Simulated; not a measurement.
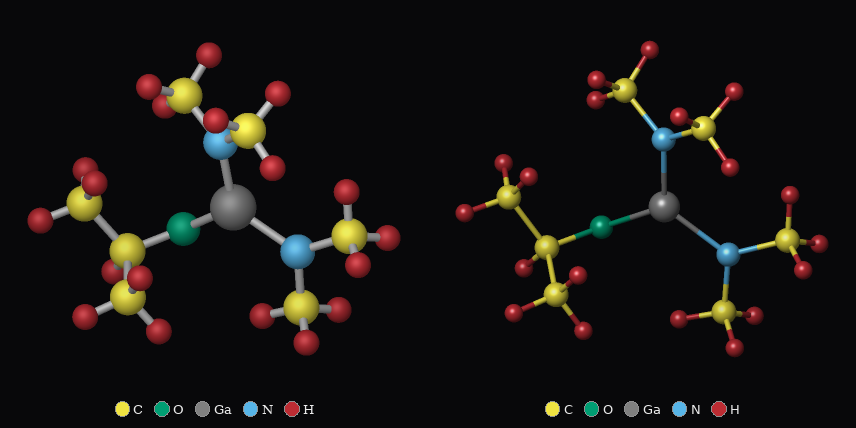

Figure made from data computed with an electronic-structure code.

Two views of one molecule.

**Count the atoms of each element.**

C₇H₁₉GaN₂O, 30 atoms: 7 carbon, 19 hydrogen, 1 gallium, 2 nitrogen and 1 oxygen.

**How many bonds of each kind are drawn?**

19 C–H, 4 C–N, 2 C–C, 2 Ga–N, 1 C–O, 1 Ga–O.

**What is the point group of this geometry?**

C1.

**Write the SMILES.**

CC(C)[O][Ga]([N](C)C)[N](C)C

The PBE0-D4/def2-TZVP relaxation behind this (30 atoms in its input) took 34 s of wall time on one NVIDIA H100 GPU, with 11 threads of AMD EPYC 7R13. The host was shared, and the program was a development build.
